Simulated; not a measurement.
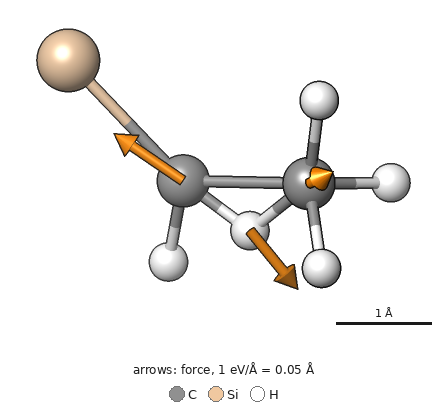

Starting geometry of C2H5Si (charge −1) with the computed forces as orange arrows. The picture is a ball-and-stick view, seen at a tilt.

Computed with RKS PBE-D4/def2-SVPD. Set-up: force threshold 0.03 eV/Å; at most 250 steps.

> What follows when this structure is relaxed?

It isn't relaxed: the largest force vector, on a C atom, is 17.93 eV/Å. The final displacements run against the starting forces (cosine between the two patterns −0.33). An H atom moves most after the best rigid fit: 1.50 Å. By element the largest moves are H 1.50 Å, Si 0.52 Å, C 0.20 Å. Among the contacts that change: C–H 1.060 → 2.194 Å, C–H 0.876 → 1.125 Å, C–Si 1.764 → 1.946 Å, C–C 1.503 → 1.542 Å. Bonds break: C–H (1.06 → 2.19 Å). Among the angles between lasting bonds that change: Si–C–H 168.1° → 98.1°, C–C–H 43.7° → 109.8°, H–C–H 69.8° → 103.7°. Over 19 accepted moves (20 points after the start) the energy falls by 636.7 kJ/mol. The largest force component goes from 15 to 0.0061 eV/Å. The line search rejected the trial step at point 15 of the run, counted from 0.

Timing: the run behind this (8 atoms in its input) took 30 s on 2 threads of Arm Neoverse V2. The command was `dft run in.yaml --threads 2 --pin off --events-out ev --progress --plain --max-ram 4352MiB`. The host was shared, so the time is rough. The program was a development build.
